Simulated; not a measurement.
# Photoemission of amorphous Ga2O3, part 5 of 7

Wanted: XPS lines and valence band of amorphous Ga2O3, from a random start taken through short hot and cool dynamics.

DFT, LDA, plane-wave PAW, scalar-relativistic; PAW set soft_1.

So far. Step 5 (Dynamics at 300 K): Beyond half the shortest lattice vector, 3.5 Å, g(r) counts periodic images.

## 6. Relaxation

The quenched cell is relaxed to a local minimum.

input.yaml

```yaml
crystal:
  lattice:
    - [7.0631964472, 0.0, 0.0]
    - [0.0, 7.0631964472, 0.0]
    - [0.0, 0.0, 7.0631964472]
  atoms:
    - { symbol: Ga, position: [1.1569845565, 0.8646594372, 0.4859949335] }
    - { symbol: Ga, position: [0.5788562113, 0.341318883, 0.1687858907] }
    - { symbol: Ga, position: [1.1963786984, 0.6686787083, 0.1437251565] }
    - { symbol: Ga, position: [0.2530149042, 1.0120378842, 0.8563483884] }
    - { symbol: Ga, position: [0.8106812119, 0.5957437717, 0.3990499083] }
    - { symbol: Ga, position: [0.3308547994, 0.4948719115, 0.4503152811] }
    - { symbol: Ga, position: [0.5768650515, 0.8420139489, 0.1474028916] }
    - { symbol: Ga, position: [0.887723209, 0.6997511463, 0.8112305729] }
    - { symbol: Ga, position: [0.5256880644, 1.1240955064, 0.5185050769] }
    - { symbol: Ga, position: [0.988947103, 0.3341416791, 0.0714374068] }
    - { symbol: Ga, position: [0.7618328379, 1.1152080763, 0.8396986647] }
    - { symbol: Ga, position: [1.0166437423, 0.2438630745, 0.5228396032] }
    - { symbol: O, position: [0.8080418206, 1.117216993, 0.5917364655] }
    - { symbol: O, position: [0.5572398993, 0.3789386179, 0.4574020473] }
    - { symbol: O, position: [0.7325819815, 1.3237766545, -0.0248259684] }
    - { symbol: O, position: [0.0944508957, 0.8500084766, 0.7278309185] }
    - { symbol: O, position: [0.306798775, 0.4123616136, 0.1785678363] }
    - { symbol: O, position: [0.3646760652, 0.7365489784, 0.3943099581] }
    - { symbol: O, position: [-0.2775962532, 0.6711802765, 0.6245869297] }
    - { symbol: O, position: [0.4886951981, 1.0745405909, 0.7503485009] }
    - { symbol: O, position: [0.1148428239, 0.4623194852, -0.4115810899] }
    - { symbol: O, position: [1.0350887192, 0.5712061511, -0.0361482423] }
    - { symbol: O, position: [1.005791109, 0.7579786747, 0.3086990629] }
    - { symbol: O, position: [0.339593561, 0.8556348841, 0.0384644416] }
    - { symbol: O, position: [0.5761966773, 1.0788230914, 0.252451176] }
    - { symbol: O, position: [1.0561328581, 0.1641228195, 0.8970935551] }
    - { symbol: O, position: [0.8966415482, 0.3571503806, 0.3125066319] }
    - { symbol: O, position: [0.7610411393, 0.8882030666, -0.0489644249] }
    - { symbol: O, position: [1.2253428978, 1.1134738401, 0.474475777] }
    - { symbol: O, position: [0.6461774888, 0.6059751185, 0.1975273629] }
kpoints:
  mp_grid: { grid: [2, 2, 2] }
scf:
  occupations: { method: fermi_dirac, width: 0.03 }
  n_extra_bands: 23
hamiltonian:
  xc: lda
  pseudopotentials: { kind: paw, paw: { folder: soft_1 }, xc_functional: pbe }
output:
  forces: true
relax:
  f_tol: 0.05
  max_steps: 60
```

Launch:

```bash
$ dft run input.yaml --threads 8 --pin off --max-ram 23552MiB --backend cpu --events-out ev --progress --plain --runs-dir out
```

Numbers of over 12 decimals in the logs are rounded to 6 here.

The log of the run:

```text
[...]
Crystal: 30 atoms, lattice volume = 352.374 Å³
Basis set: ecut = 420 eV, 6931 PW (Γ)
Bands: 155, of which v1, the nominal top of the filled ones, is band 132 counted from 1 (131 counted from 0)
Symmetry: 1 space group operations
[...]
k-points: 8
[...]
SCF iter   1: F=—  HF=-54492.629658 eV  |F-HF|=—  |Δ(HF+E_count)|=         —  Δρ=1.09e-1  dr2=2.24e1  ethr=3.10e-3  ⟨swp⟩=6.0  Hψ=4199  notcnv=0  defer=27
[...]
SCF iter   9: F=-54484.510283 eV  HF=-54484.510295 eV  |F-HF|=1.18e-5  |Δ(HF+E_count)|=   9.98e-5  Δρ=9.49e-5  dr2=3.09e-5  ethr=2.37e-8  ⟨swp⟩=2.0  Hψ=4398  notcnv=0
SCF 1 converged in 9 iterations: F = -54484.510283 eV  dr2 = 3.09e-5
[...]
relax step   1: F+E_penalty+E_count = -54484.51028302 eV  Δ(F+E_penalty+E_count) = +0.000e0 eV  max|allowed force component| = 3.864e0 eV/Å  Δτ_max = 0.0000 Å  (9 SCF iters, dr2 threshold 6.25e-5 eV, accepted)
[...]
SCF iter   6: F=-54485.300324 eV  HF=-54485.300323 eV  |F-HF|=1.05e-6  |Δ(HF+E_count)|=   6.80e-5  Δρ=6.23e-5  dr2=2.01e-5  ethr=3.79e-8  ⟨swp⟩=2.0  Hψ=4445  notcnv=0
SCF 2 converged in 6 iterations: F = -54485.300324 eV  dr2 = 2.01e-5
relax step   2: F+E_penalty+E_count = -54485.30032397 eV  Δ(F+E_penalty+E_count) = -7.900e-1 eV  max|allowed force component| = 2.334e0 eV/Å  Δτ_max = 0.0846 Å  (6 SCF iters, dr2 threshold 1.00e-4 eV, accepted)
[...]
SCF iter   7: F=-54485.663164 eV  HF=-54485.663182 eV  |F-HF|=1.80e-5  |Δ(HF+E_count)|=   2.24e-5  Δρ=9.44e-5  dr2=2.86e-5  ethr=2.96e-8  ⟨swp⟩=4.0  Hψ=3765  notcnv=0
SCF 3 converged in 7 iterations: F = -54485.663164 eV  dr2 = 2.86e-5
relax step   3: F+E_penalty+E_count = -54485.66316354 eV  Δ(F+E_penalty+E_count) = -3.628e-1 eV  max|allowed force component| = 4.225e-1 eV/Å  Δτ_max = 0.1581 Å  (7 SCF iters, dr2 threshold 1.00e-4 eV, accepted)
[...]
relax step   4: F+E_penalty+E_count = -54485.68357793 eV  Δ(F+E_penalty+E_count) = -2.041e-2 eV  max|allowed force component| = 1.544e-1 eV/Å  Δτ_max = 0.1787 Å  (7 SCF iters, dr2 threshold 1.12e-5 eV, accepted)
[...]
relax step   5: F+E_penalty+E_count = -54485.70785372 eV  Δ(F+E_penalty+E_count) = -2.428e-2 eV  max|allowed force component| = 6.628e-2 eV/Å  Δτ_max = 0.1113 Å  (9 SCF iters, accepted)
SCF iter   1: F=—  HF=-54485.711184 eV  |F-HF|=—  |Δ(HF+E_count)|=         —  Δρ=2.09e-3  dr2=5.08e-3  ethr=2.00e-5  ⟨swp⟩=2.2  Hψ=2599  notcnv=0  defer=139
[...]
SCF iter   7: F=-54485.709743 eV  HF=-54485.709743 eV  |F-HF|=1.29e-8  |Δ(HF+E_count)|=   1.17e-7  Δρ=2.87e-6  dr2=4.89e-8  ethr=3.79e-11  ⟨swp⟩=3.0  Hψ=5208  notcnv=0
SCF 6 converged in 7 iterations: F = -54485.709743 eV  dr2 = 4.89e-8
relax step   6: F+E_penalty+E_count = -54485.70974322 eV  Δ(F+E_penalty+E_count) = -1.890e-3 eV  max|allowed force component| = 1.255e-2 eV/Å  Δτ_max = 0.0166 Å  (7 SCF iters, accepted)
SCF converged after 7 iterations
Free energy (F): -54485.709743 eV
[...]
Internal energy: -54485.709743 eV  (E = F + TS)
E sigma→0 (E₀):  -54485.709743 eV
Fermi energy:    7.331931 eV
[...]
--- Forces (eV/Å), atoms counted from 1 ---
  atom   1  Ga     0.00094544     0.00116703     0.00337400
  atom   2  Ga    -0.00569299     0.00191436    -0.00362280
  atom   3  Ga     0.00084465    -0.00405772    -0.01018491
  atom   4  Ga    -0.00108767     0.00029799     0.01006333
  atom   5  Ga    -0.00046405    -0.00723177    -0.01071031
  atom   6  Ga     0.00282946    -0.00025825    -0.01012160
  atom   7  Ga    -0.00290646    -0.00678669    -0.00291012
  atom   8  Ga     0.00934337    -0.00223530     0.00853719
  atom   9  Ga    -0.00379397    -0.00006112     0.00008979
  atom  10  Ga    -0.00321544    -0.00226872    -0.00503583
  atom  11  Ga     0.00200950     0.00403850     0.00218307
  atom  12  Ga     0.00225036    -0.00094126    -0.00100816
  atom  13  O     -0.00445935    -0.00465429     0.00200457
  atom  14  O     -0.01065646     0.00408773     0.00439282
  atom  15  O      0.00134520    -0.00323471    -0.00214326
  atom  16  O     -0.00713393    -0.00408969     0.00213961
  atom  17  O      0.00034277     0.00138664     0.00782697
  atom  18  O      0.00578919    -0.00070859     0.01255048
  atom  19  O     -0.00776579     0.00503852    -0.00417672
  atom  20  O      0.00348929    -0.00108707    -0.01145368
  atom  21  O      0.00985914     0.00254118    -0.01131210
  atom  22  O      0.00196386    -0.00061104     0.00444901
  atom  23  O      0.00386970    -0.00205992    -0.00162615
  atom  24  O      0.00250322    -0.00049109     0.00626560
  atom  25  O     -0.00837328     0.00138535     0.01073693
  atom  26  O     -0.00145211     0.00084995    -0.00386095
  atom  27  O      0.00299239     0.00289700     0.00430157
  atom  28  O      0.00379553     0.00512357    -0.00575441
  atom  29  O      0.00222004     0.00539722    -0.00106148
  atom  30  O      0.00062120     0.00459679     0.00598674
  max |Σ_I F_I| component: 8.08e-5 eV/Å
--- Relaxed structure (6 steps of the walk, 6 accepted, 0 SCFs on fresh bases) ---
  F+E_penalty+E_count = -54485.70974322 eV   max|allowed force component| = 1.255e-2 eV/Å
  atoms:
    - { symbol: Ga, position: [1.156319, 0.875095, 0.471214] }
    - { symbol: Ga, position: [0.556713, 0.352054, 0.181967] }
    - { symbol: Ga, position: [1.199013, 0.666350, 0.141139] }
    - { symbol: Ga, position: [0.253241, 1.008942, 0.852181] }
    - { symbol: Ga, position: [0.824127, 0.594476, 0.391204] }
    - { symbol: Ga, position: [0.332880, 0.500551, 0.470176] }
    - { symbol: Ga, position: [0.579804, 0.844526, 0.138961] }
    - { symbol: Ga, position: [0.899292, 0.707301, 0.803717] }
    - { symbol: Ga, position: [0.531851, 1.117825, 0.505332] }
    - { symbol: Ga, position: [0.979409, 0.337304, 0.065713] }
    - { symbol: Ga, position: [0.742626, 1.101083, 0.840086] }
    - { symbol: Ga, position: [1.013849, 0.254091, 0.534250] }
    - { symbol: O, position: [0.806614, 1.110231, 0.591712] }
    - { symbol: O, position: [0.550485, 0.372276, 0.459105] }
    - { symbol: O, position: [0.720185, 1.313173, -0.018724] }
    - { symbol: O, position: [0.107534, 0.842382, 0.717722] }
    - { symbol: O, position: [0.294356, 0.423402, 0.191811] }
    - { symbol: O, position: [0.365686, 0.745817, 0.392489] }
    - { symbol: O, position: [-0.257988, 0.658395, 0.617768] }
    - { symbol: O, position: [0.481035, 1.079600, 0.755783] }
    - { symbol: O, position: [0.120477, 0.476448, -0.395113] }
    - { symbol: O, position: [1.028092, 0.569272, -0.026499] }
    - { symbol: O, position: [1.003402, 0.767408, 0.297041] }
    - { symbol: O, position: [0.343944, 0.841914, 0.026576] }
    - { symbol: O, position: [0.570079, 1.075521, 0.253440] }
    - { symbol: O, position: [1.054273, 0.160755, 0.901983] }
    - { symbol: O, position: [0.911262, 0.355048, 0.312422] }
    - { symbol: O, position: [0.766272, 0.877431, -0.042658] }
    - { symbol: O, position: [1.228478, 1.119335, 0.472283] }
    - { symbol: O, position: [0.652898, 0.607839, 0.196733] }
```

It took 23 s on 8 threads of Arm Neoverse V1, shared host; peak memory 2.1 GiB; 2.8 min of CPU time.

The steps of the relaxation:

| step | energy less that of the first step (eV) | largest force component (eV/Å) |
| --- | --- | --- |
| 1 | 0.0000 | 3.8645 |
| 2 | -0.7900 | 2.3340 |
| 3 | -1.1529 | 0.4225 |
| 4 | -1.1733 | 0.1544 |
| 5 | -1.1976 | 0.0663 |
| 6 | -1.1995 | 0.0126 |

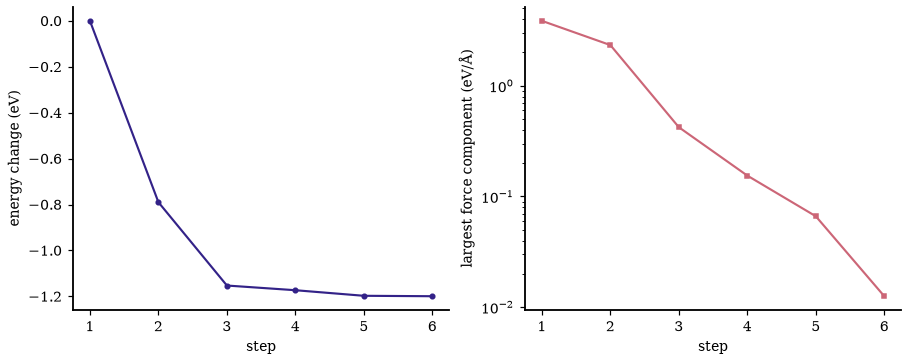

Energy and largest force along the relaxation.

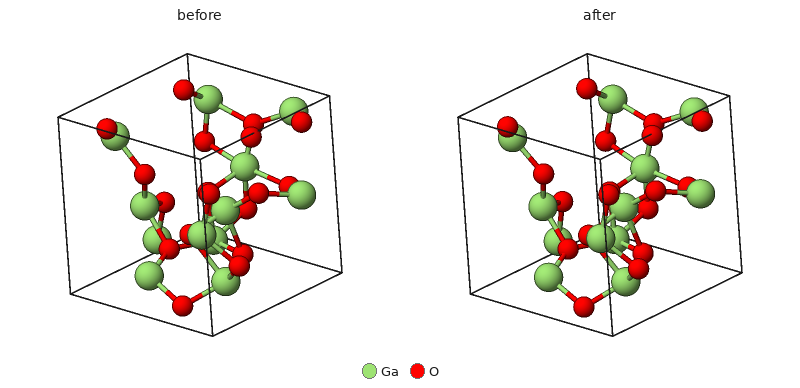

The structure before and after the relaxation, drawn at the same scale. Bonds to atoms that aren't drawn are left out.

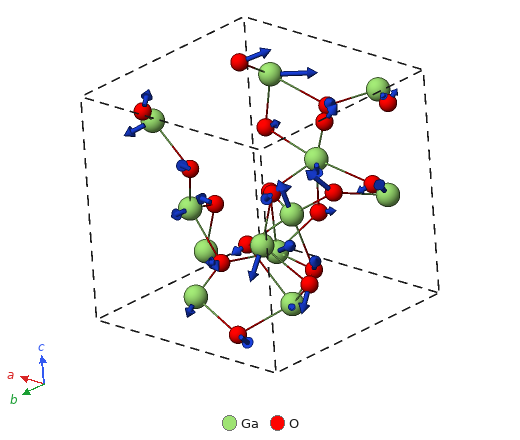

Displacements in the relaxation, exaggerated; the longest in the cell stands for 0.20 Å. Bonds to atoms that aren't drawn are left out.

The atoms that moved most (Å):

| atom | dx | dy | dz | length |
| --- | --- | --- | --- | --- |
| Ga2 | -0.156 | 0.076 | 0.093 | 0.197 |
| O19 | 0.139 | -0.090 | -0.048 | 0.172 |
| Ga11 | -0.136 | -0.100 | 0.003 | 0.168 |
| O21 | 0.040 | 0.100 | 0.116 | 0.158 |
| O17 | -0.088 | 0.078 | 0.094 | 0.150 |
| Ga6 | 0.014 | 0.040 | 0.140 | 0.147 |
| O24 | 0.031 | -0.097 | -0.084 | 0.132 |
| O16 | 0.092 | -0.054 | -0.071 | 0.129 |

Numbers from this step:

```yaml
free_energy: -54485.7097 eV
fermi_energy: 7.332 eV
gap_by_band_count: 2.283 eV
```

The relaxation ends 40 meV an atom lower, with a largest force component of 0.013 eV/Å.

(Continued in part 6 of 7.)

[Logs are printed without paths, hosts, clocks, repeated set-up lines and the standing remarks that a program may print on its own settings, such as how far it seeks lower states.]

[Hosts, paths, dates, database ids (printed as entryN), source tags and the programs' standing remarks are cut or masked in the printed files.]

[Maps of the electrostatic potential energy from the program leave out the sawtooth potential of an applied field or a dipole correction, so their vacuum need not be flat; work functions include it.]
